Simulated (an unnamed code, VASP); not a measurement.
# Cross-check of SiGe between VASP and the unnamed code

Aim: how closely do two programs agree when they are given the same cell, functional and k mesh? The cell is generated by rule, not measured, and may not be a known phase. The cell is taken from a series of runs on this material, whose earlier steps may have relaxed or scaled it; both programs get it as it stands.

Calculated with the unnamed code; plane waves, with VASP 6.6.1 beside it; single point at r2SCAN.

The structure was built from a prototype and need not be the compound's stable phase.

## (1) The starting structure

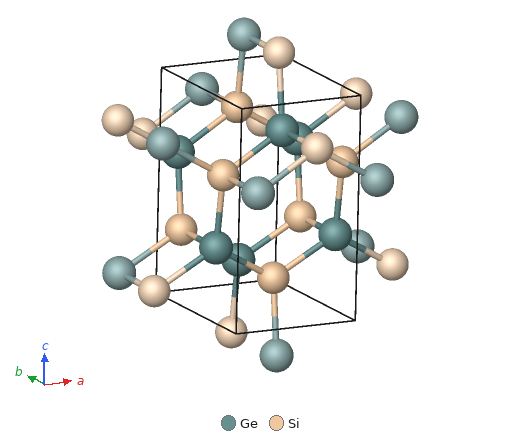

The starting structure, seen slightly off an axis (germanium teal, silicon light orange). Some periodic images of atoms are drawn too.

## (2) the unnamed code: single point, r2SCAN

The unnamed code runs on its default PAW (the set named soft_2) files.

With cell and atoms fixed, the geometry can't cause a difference; cores, projectors, grids and the points listed under the comparison can.

Contents of input.yaml:

```yaml
crystal:
  lattice:
    - [-4.217439219, 3.0808e-06, 0.0]
    - [0.0, 0.0, -5.4161343387]
    - [-5.3361e-06, -7.3048190051, 0.0]
  atoms:
    - { symbol: Ge, position: [0.5, 0.7267285387, 0.1666666667] }
    - { symbol: Ge, position: [0.0, 0.7732714613, 0.6666666667] }
    - { symbol: Ge, position: [0.0, 0.2732714613, 0.3333333333] }
    - { symbol: Ge, position: [0.5, 0.2267285387, 0.8333333333] }
    - { symbol: Si, position: [0.0, 0.7093806235, 0.3333333333] }
    - { symbol: Si, position: [0.5, 0.7906193765, 0.8333333333] }
    - { symbol: Si, position: [0.5, 0.2906193765, 0.1666666667] }
    - { symbol: Si, position: [0.0, 0.2093806235, 0.6666666667] }
kpoints:
  mp_grid: { grid: [8, 8, 6] }
hamiltonian:
  xc: r2scan
scf:
  occupations: { method: methfessel_paxton, width: 0.2 }
output:
  forces: true
  stress: true
  eigenvalues: true
```

The run is started by

```bash
$ dft run input.yaml --threads 4 --pin off --max-ram 7168MiB --backend cpu --events-out ev --progress --plain --runs-dir out
```

Numbers of over 12 decimals in the logs are rounded to 6 here.

Output:

```text
Engine: dft, aarch64-unknown-linux-gnu
Pseudopotentials: kind: paw
Pseudopotential: Ge, paw, valence charge 14, recommended cutoff 500 eV (meta_gga), Ge.paw
Pseudopotential: Si, paw, valence charge 4, recommended cutoff 500 eV (meta_gga), Si.paw
Functional definition: r2SCAN
  parameter k0 = 0.174
  parameter k1 = 0.065
  parameter a1 = 4.9479
  exchange = r2scan_x(k0 = k0, k1 = k1, a1 = a1)
  correlation = r2scan_c
Crystal: 8 atoms, lattice volume = 166.858 Å³
Basis set: ecut = 500 eV, 4255 PW (Γ), exchange–correlation on 128×160×216 points (64 copies of the dense FFT grid, shifted against one another)
Bands: 44, of which v1, the nominal top of the filled ones, is band 36 counted from 1 (35 counted from 0)
Symmetry: 8 space group operations
Space group: Pnma (ITA 62), of the structure as read, at distance tolerance 5.5e-5 Å
k-points: 100 of 384
Non-local potential: Ge, projectors of the file, l = 0: 2, l = 1: 2, l = 2: 3, l = 3: 1
Non-local potential: Si, projectors of the file, l = 0: 2, l = 1: 2, l = 2: 2
PAW form: soft (Blöchl's): semilocal exchange-correlation on the pseudo side does not see the compensation charge
PAW frozen core: Ge, regenerated for the run's functional (the file was generated under x = pbe(κ = 0.804, μ = 0.219515), c = pbe(β = 0.066725))
PAW frozen core: Si, regenerated for the run's functional (the file was generated under x = pbe(κ = 0.804, μ = 0.219515), c = pbe(β = 0.066725))
PAW one-centre angular grid: Ge, 590 points (default); XC on 160 Gauss nodes
PAW one-centre angular grid: Si, 302 points (default); XC on 160 Gauss nodes
Initial density: superposition of atomic densities (neutral atoms: chi_scale 0, normalization atom), corrected by the library's trained network
Initial wavefunctions: pseudopotential atomic-orbital guess
Functional: x = r2scan, c = r2scan; τ floored in thin density (d = 2e-4 eV/Å³)
SCF iter   1: F=—  HF=-19763.885429 eV  |F-HF|=—  |Δ(HF+E_count)|=         —  Δρ=7.35e-3  dr2=8.81e-2  dr2_τ=2.76e-2  ethr=1.77e-3  ⟨swp⟩=7.0  Hψ=17737  notcnv=0
preconditioner: auto → LDOS  [metal: Δε(μ)=0.013 eV  Ē_g=8.236 eV  σ=0.200 eV  W_gap=0.06  n_scr=38 (ndim 8)  ℏωp=16.3 eV  f_vac=0.026  D(μ)=3.51/eV (n_scr^D=20)  β→1.0]
SCF iter   2: F=—  HF=-19763.957333 eV  |F-HF|=—  |Δ(HF+E_count)|=   7.19e-2  S|Δr|=    0.00e0  Δρ=4.64e-3  dr2=2.32e-2  dr2_τ=2.26e-4  ethr=1.22e-4  ⟨swp⟩=2.0  Hψ=9366  notcnv=0  defer=234
SCF iter   3: F=—  HF=-19763.929449 eV  |F-HF|=—  |Δ(HF+E_count)|=   2.79e-2  S|Δr|=    0.00e0  Δρ=1.10e-3  dr2=1.73e-3  dr2_τ=2.73e-5  ethr=3.22e-5  ⟨swp⟩=2.0  Hψ=7783  notcnv=0  defer=234
SCF iter   4: F=—  HF=-19763.929087 eV  |F-HF|=—  |Δ(HF+E_count)|=   3.62e-4  S|Δr|=    0.00e0  Δρ=2.47e-4  dr2=1.17e-4  dr2_τ=1.22e-6  ethr=2.40e-6  ⟨swp⟩=2.0  Hψ=7781  notcnv=0  defer=234
SCF iter   5: F=—  HF=-19763.929137 eV  |F-HF|=—  |Δ(HF+E_count)|=   5.09e-5  S|Δr|=    0.00e0  Δρ=7.24e-5  dr2=1.30e-5  dr2_τ=2.00e-7  ethr=1.62e-7  ⟨swp⟩=2.1  Hψ=7685  notcnv=0  defer=234
SCF iter   6: F=—  HF=-19763.929171 eV  |F-HF|=—  |Δ(HF+E_count)|=   3.38e-5  S|Δr|=    0.00e0  Δρ=1.51e-5  dr2=3.17e-7  dr2_τ=8.98e-9  ethr=1.80e-8  ⟨swp⟩=3.0  Hψ=8519  notcnv=0  defer=226
SCF iter   7: F=-19763.929172 eV  HF=-19763.929172 eV  |F-HF|=7.01e-9  |Δ(HF+E_count)|=   4.96e-7  S|Δr|=    0.00e0  Δρ=3.61e-6  dr2=3.75e-8  dr2_τ=6.41e-10  ethr=1.39e-10  ⟨swp⟩=10.5  Hψ=18406  notcnv=0
SCF 1 converged in 7 iterations: F = -19763.929172 eV  dr2 = 3.75e-8
  greatest PAW one-centre occupation: 0.998 electrons in one spin orbital (limit 2), on the Ge atom at site 2 (counted from 0), in its partial waves of l = 2
SCF converged after 7 iterations
Stability not checked: this state was not tested for a lower state beside it, because cold or Methfessel-Paxton smearing, or corrected tetrahedra, fill the levels in a way that the test cannot read (fill_not_monotonic; see scf.lower_state_search)
Free energy (F): -19763.929172 eV
Harris-Foulkes:  -19763.929172 eV  (|F-HF|=7.01e-9)
Internal energy: -19763.925441 eV  (E = F + TS)
E sigma→0 (E₀):  -19763.928239 eV
Entropy (-TS):   -0.003731 eV (-0.466 meV/atom)
Fermi energy:    7.420556 eV
--- Per-component energies (eV) ---
  E_band       = -631.134989
  E_kinetic    = 606.953291
  E_local      = -10626.528881  (includes V_loc(G=0)·N_el)
  E_nonlocal   = 1778.503450
  E_hartree    = 4682.586333
  E_xc         = -483.136021
  E_vxc        = -472.470398  (∫ρ·V_xc dr)
  E_paw        = -10210.658661  (= ΣΔE_a)
  E_vpaw       = -1306.446049  (= ΣTr[D̂ρ^β])
  E_aug_tail   = 0.000083  (compensation charges beyond the density's cutoff)
  E_vtau       = 23.681329  (kinetic-family band-sum trace: ∫τ·v_τ [+ j·A + Jᵃ·Aᵃ] dr)
  E_ewald      = -5506.996240
  E_core_change = -4.648795  (= ΣΔE_core)
  E_smearing   = -0.003731  (= −TS)
  E_closure    = -0.000000  (closes the sum)
  Σ components = -19763.929172   (vs F -19763.929172, Δ=0.00e0)
--- Forces (eV/Å), atoms counted from 1 ---
  atom   1  Ge     0.00000005     0.06733498    -0.76460361
  atom   2  Ge     0.00000005     0.06733498     0.76460361
  atom   3  Ge    -0.00000005    -0.06733498     0.76460361
  atom   4  Ge    -0.00000005    -0.06733498    -0.76460361
  atom   5  Si    -0.00000009    -0.12519349    -0.91999376
  atom   6  Si    -0.00000009    -0.12519349     0.91999376
  atom   7  Si     0.00000009     0.12519349     0.91999376
  atom   8  Si     0.00000009     0.12519349    -0.91999376
  max |Σ_I F_I| component: 2.22e-16 eV/Å
--- Stress (GPa, compression-positive) ---
       -0.531813      -0.000002       0.000000
       -0.000002      -2.903411       0.000000
        0.000000       0.000000      13.710157
  P = ⅓ Tr σ = 3.4250 GPa (34.250 kbar)
--- Band table (eV; the first three rows and the last of 100) ---
  k-point 0: bands = [... 32 lower, 5.9484, 5.9645, 6.4130, 7.5729, 7.6065, 8.6726, 8.9733, 9.1549, ... 4 higher]
  k-point 1: bands = [... 32 lower, 5.9902, 6.4714, 6.4769, 6.8827, 7.4652, 8.4186, 8.9840, 9.4008, ... 4 higher]
  k-point 2: bands = [... 32 lower, 5.7038, 6.0103, 6.6405, 7.0827, 7.2025, 7.8608, 9.3366, 10.0718, ... 4 higher]
  k-point 99: bands = [... 32 lower, 6.9179, 6.9179, 6.9179, 6.9179, 8.5217, 8.5217, 8.5217, 8.5217, ... 4 higher]
```

Elapsed: 17 s, on 4 threads of Arm Neoverse V2, shared host; peak memory 1.2 GiB.

The run ends at a pressure of 3.42 GPa, with forces up to 0.93 eV/Å.

## (3) VASP: single point, r2SCAN

The same cell, functional, mesh and smearing now go to VASP, with its own data sets and cutoff.

Lines of VASP's logs that name or quote its potential files are left out.

Contents of INCAR:

```
SYSTEM = SiGe
PREC = Accurate
ENCUT = 550
EDIFF = 1E-06
NELM = 120
ISMEAR = 1
SIGMA = 0.2
LREAL = .FALSE.
ALGO = Normal
METAGGA = R2SCAN
LASPH = .TRUE.
NBANDS = 44
LORBIT = 11
LWAVE = .FALSE.
LCHARG = .FALSE.
ISIF = 2
GGA_COMPAT = .FALSE.
LMIXTAU = .TRUE.
KPAR = 2
```

Contents of POSCAR:

```
SiGe
1.0
   -4.2174392190      0.0000030808      0.0000000000
    0.0000000000      0.0000000000     -5.4161343387
   -0.0000053361     -7.3048190051      0.0000000000
Ge Si
4 4
Direct
    0.5000000000      0.7267285387      0.1666666667
    0.0000000000      0.7732714613      0.6666666667
    0.0000000000      0.2732714613      0.3333333333
    0.5000000000      0.2267285387      0.8333333333
    0.0000000000      0.7093806235      0.3333333333
    0.5000000000      0.7906193765      0.8333333333
    0.5000000000      0.2906193765      0.1666666667
    0.0000000000      0.2093806235      0.6666666667
```

Contents of KPOINTS:

```
Automatic mesh
0
Gamma
8 8 6
0 0 0
```

PAW data sets: Ge_d and Si (PBE family, release 64).

The run is started by

```bash
$ mpirun -np 2 vasp_std
```

Output:

```text
[banner, memory and clock lines left out]
running    2 mpi-ranks, on    1 nodes
 distrk:  each k-point on    1 cores,    2 groups
 distr:  one band on    1 cores,    1 groups

 POSCAR found type information on POSCAR GeSi
 POSCAR found :  2 types and       8 ions
|                                                                             |
|               ----> ADVICE to this user running VASP <----                  |
|                                                                             |
|     You enforced a specific xc type in the INCAR file but a different       |
|     [... a line on the potential file left out ...]
|     I HOPE YOU KNOW WHAT YOU ARE DOING!                                     |
|                                                                             |

 LDA part: xc-table for (None), standard interpolation
 POSCAR, INCAR and KPOINTS ok, starting setup
 FFT: planning ... GRIDC
 FFT: planning ... GRID_SOFT
 FFT: planning ... GRID
 WAVECAR not read
 entering main loop
       N       E                     dE             d eps       ncg     rms          rms(c)
DAV:   1     0.715912239855E+03    0.71591E+03   -0.35838E+04 10724   0.379E+03
DAV:   2     0.493017410214E+02   -0.66661E+03   -0.64833E+03  8800   0.989E+02
DAV:   3    -0.852109325066E+02   -0.13451E+03   -0.13130E+03  9816   0.228E+02
DAV:   4    -0.944912419750E+02   -0.92803E+01   -0.91648E+01 10700   0.658E+01
DAV:   5    -0.947247284064E+02   -0.23349E+00   -0.23294E+00 10244   0.116E+01    0.888E+00
DAV:   6    -0.906697740389E+02    0.40550E+01   -0.11740E+00  9540   0.102E+01    0.533E+00
DAV:   7    -0.836309374726E+02    0.70388E+01   -0.19540E+00  9500   0.764E+00    0.167E+00
DAV:   8    -0.860968852697E+02   -0.24659E+01   -0.13755E+00  9168   0.598E+00    0.512E-01
DAV:   9    -0.866069508466E+02   -0.51007E+00   -0.32653E-01  9492   0.249E+00    0.499E-01
DAV:  10    -0.865737537115E+02    0.33197E-01   -0.93177E-02  9152   0.180E+00    0.405E-01
DAV:  11    -0.865218572601E+02    0.51896E-01   -0.20214E-01  8952   0.223E+00    0.199E-01
DAV:  12    -0.865877352675E+02   -0.65878E-01   -0.38325E-02  9036   0.114E+00    0.868E-02
DAV:  13    -0.866114324444E+02   -0.23697E-01   -0.18647E-02  9060   0.655E-01    0.742E-02
DAV:  14    -0.866108679656E+02    0.56448E-03   -0.19802E-03  9932   0.256E-01    0.437E-02
DAV:  15    -0.866123295980E+02   -0.14616E-02   -0.66045E-04  9180   0.136E-01    0.193E-02
DAV:  16    -0.866121950561E+02    0.13454E-03   -0.14034E-04  9932   0.716E-02    0.128E-02
DAV:  17    -0.866119996240E+02    0.19543E-03   -0.14238E-04  9364   0.788E-02    0.137E-02
DAV:  18    -0.866123610718E+02   -0.36145E-03   -0.18730E-04  9040   0.777E-02    0.659E-03
DAV:  19    -0.866123979264E+02   -0.36855E-04   -0.21260E-05  8656   0.286E-02    0.253E-03
DAV:  20    -0.866124028313E+02   -0.49048E-05   -0.65346E-06  7924   0.165E-02    0.140E-03
DAV:  21    -0.866124034742E+02   -0.64290E-06   -0.19498E-06  6804   0.986E-03
   1 F= -.86612403E+02 E0= -.86611172E+02  d E =-.369533E-02
```

OUTCAR, selected parts (step 3):

```text
ion  position               nearest neighbor table
   1  0.500  0.727  0.167-   7 2.36   5 2.44   5 2.44   6 2.46
   2  0.000  0.773  0.667-   8 2.36   6 2.44   6 2.44   5 2.46
   3  0.000  0.273  0.333-   5 2.36   7 2.44   7 2.44   8 2.46
   4  0.500  0.227  0.833-   6 2.36   8 2.44   8 2.44   7 2.46
   5  0.000  0.709  0.333-   3 2.36   1 2.44   1 2.44   2 2.46
   6  0.500  0.791  0.833-   4 2.36   2 2.44   2 2.44   1 2.46
   7  0.500  0.291  0.167-   1 2.36   3 2.44   3 2.44   4 2.46
   8  0.000  0.209  0.667-   2 2.36   4 2.44   4 2.44   3 2.46

  LATTYP: Found a simple orthorhombic cell.
 ALAT       =     4.2174392190
 B/A-ratio  =     1.2842234487
 C/A-ratio  =     1.7320508076

 Subroutine GETGRP returns: Found  8 space group operations
 (whereof  2 operations were pure point group operations)

The static configuration has the point symmetry C_1h.
 The point group associated with its full space group is D_2h.

 Found    100 irreducible k-points:

   k-points           NKPTS =    100   k-points in BZ     NKDIM =    100   number of bands    NBANDS=     44

   dimension x,y,z NGX =    32 NGY =   42 NGZ =   56
   dimension x,y,z NGXF=    64 NGYF=   84 NGZF=  112

   ENCUT  =  550.0 eV  40.42 Ry    6.36 a.u.   8.06 10.36 13.97*2*pi/ulx,y,z

   NELECT =      72.0000    total number of electrons

 k-points in reciprocal lattice and weights: Automatic mesh
   0.00000000  0.00000000  0.00000000       0.003
   0.12500000  0.00000000  0.00000000       0.005
   0.25000000  0.00000000  0.00000000       0.005
   0.37500000  0.00000000  0.00000000       0.005
   0.50000000  0.00000000  0.00000000       0.003
   0.00000000  0.12500000  0.00000000       0.005
   0.12500000  0.12500000  0.00000000       0.010
   0.25000000  0.12500000  0.00000000       0.010
   0.37500000  0.12500000  0.00000000       0.010
[...]
0.37500000  0.50000000  0.50000000       0.005
   0.50000000  0.50000000  0.50000000       0.003

 average (electrostatic) potential at core
       1 -78.5181       2 -78.5181       3 -78.5181       4 -78.5181       5 -87.1312
       6 -87.1312       7 -87.1312       8 -87.1312

 E-fermi :   5.2779

 k-point     1 :       0.0000    0.0000    0.0000
  band No.  band energies     occupation
    ...
     31       2.2558      2.00000
     32       2.7355      2.00000
     33       3.8008      2.00000
     34       3.8246      2.00000
     35       4.2704      2.00000
     36       5.4312      0.03794
     37       5.4644     -0.03320
     38       6.5269     -0.00000
     39       6.8332     -0.00000
     40       7.0145     -0.00000
    ...

 k-point     2 :       0.1250    0.0000    0.0000
  band No.  band energies     occupation
    ...
     33       3.7924      2.00000
     34       4.2700      2.00000
     35       4.3771      2.00000
     36       4.7345      2.00083
     37       5.2766      1.01071
     38       6.2666     -0.00000
     39       6.9463     -0.00000
     40       7.2517     -0.00000
     41       8.2693     -0.00000
     42       9.2322     -0.00000
    ...

 k-point     3 :       0.2500    0.0000    0.0000
  band No.  band energies     occupation
    ...
     33       2.8607      2.00000
     34       3.1721      2.00000
     35       4.7281      2.00071
     36       4.8891      2.01907
     37       5.0041      2.06569
     38       7.0189     -0.00000
     39       7.2106     -0.00000
     40       8.5147     -0.00000
     41       8.5250     -0.00000
     42       9.1142     -0.00000
    ...

  Total       -0.5373485     -3.0114053     14.2533046     -0.0000018      0.0000000      0.0000000
  in kB       -5.1596343    -28.9155905    136.8605970     -0.0000174      0.0000000      0.0000000
  external PRESSURE =      34.2617907 kB  Pullay stress =       0.0000000 kB

  energy-cutoff  :      550.00
  volume of cell :      166.86
      direct lattice vectors                 reciprocal lattice vectors
    -4.217439219  0.000003081  0.000000000    -0.237110708  0.000000173  0.000000000
     0.000000000  0.000000000 -5.416134339     0.000000000  0.000000000 -0.184633530
    -0.000005336 -7.304819005  0.000000000    -0.000000100 -0.136895931  0.000000000

 POSITION                                       TOTAL-FORCE (eV/Angst)
 -----------------------------------------------------------------------------------
     -2.10872     -1.21747     -3.93606         0.000000      0.072194     -0.774666
     -0.00000     -4.86988     -4.18814         0.000000      0.072194      0.774666
     -0.00000     -2.43494     -1.48007        -0.000000     -0.072194      0.774666
     -2.10872     -6.08735     -1.22799        -0.000000     -0.072194     -0.774666
     -0.00000     -2.43494     -3.84210        -0.000000     -0.125556     -0.924250
     -2.10872     -6.08735     -4.28210        -0.000000     -0.125556      0.924250
     -2.10872     -1.21747     -1.57403         0.000000      0.125556      0.924250
     -0.00000     -4.86988     -1.13403         0.000000      0.125556     -0.924250
 -----------------------------------------------------------------------------------
    total drift:                               -0.000000      0.000000     -0.000000

  FREE ENERGIE OF THE ION-ELECTRON SYSTEM (eV)
  ---------------------------------------------------
  free  energy   TOTEN  =       -86.6124034742 eV

  energy  without entropy=      -86.6087081449  energy(sigma->0) =      -86.61117170

 total charge
# of ion       s       p       d       tot
------------------------------------------
    1        1.132   1.289  10.039  12.460
    2        1.132   1.289  10.039  12.460
    3        1.132   1.289  10.039  12.460
    4        1.132   1.289  10.039  12.460
    5        0.796   0.848   0.000   1.645
    6        0.796   0.848   0.000   1.645
    7        0.796   0.848   0.000   1.645
    8        0.796   0.848   0.000   1.645
--------------------------------------------------
tot          7.711   8.548  40.158  56.417

[... 3 further parts left out ...]
```

The run ends at a pressure of 3.43 GPa, with forces up to 0.93 eV/Å.

## (4) Comparison

Known differences besides the PAW data sets themselves: VASP keeps PBE cores, the unnamed code makes them for the functional; the cutoff is 500 eV in the unnamed code and 550 eV in VASP. Total energies have different zeros and are not compared.

Compared:

```tsv
quantity	unnamed code	VASP	difference
pressure (GPa)	3.42	3.43	0.00
```

Forces (eV/Å; atoms numbered as in POSCAR):

```tsv
atom	unnamed code x, y, z	VASP x, y, z
Ge1	0.000, 0.067, -0.765	0.000, 0.072, -0.775
Ge2	0.000, 0.067, 0.765	0.000, 0.072, 0.775
Ge3	0.000, -0.067, 0.765	0.000, -0.072, 0.775
Ge4	0.000, -0.067, -0.765	0.000, -0.072, -0.775
Si5	0.000, -0.125, -0.920	0.000, -0.126, -0.924
Si6	0.000, -0.125, 0.920	0.000, -0.126, 0.924
Si7	0.000, 0.125, 0.920	0.000, 0.126, 0.924
Si8	0.000, 0.125, -0.920	0.000, 0.126, -0.924
```

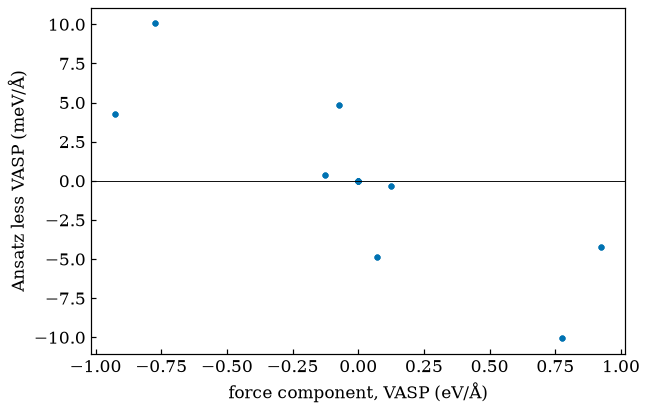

Difference of the force components against their size.

The forces differ by 4.9 meV/Å r.m.s., which is 1.0 % of the r.m.s. force of 0.50 eV/Å (both taken over all components).

## (5) Results

| Property | Result |
| --- | --- |
| r.m.s. force difference (single point, r2SCAN) | 0.98 % of the r.m.s. force |

The r.m.s. force difference is 0.98 % of the r.m.s. force (single point, r2SCAN), within the 3 % picked in this series as the mark of a large difference. How closely two codes agree says nothing of how well the functional describes the real material.

[Lines on the potential files, build, host, timing and source positions are cut from VASP's logs without a mark.]

[Logs are printed without paths, hosts, clocks, repeated set-up lines and the standing remarks that a program may print on its own settings, such as how far it seeks lower states.]

[Hosts, paths, dates, database ids (printed as entryN), source tags and the programs' standing remarks are cut or masked in the printed files.]
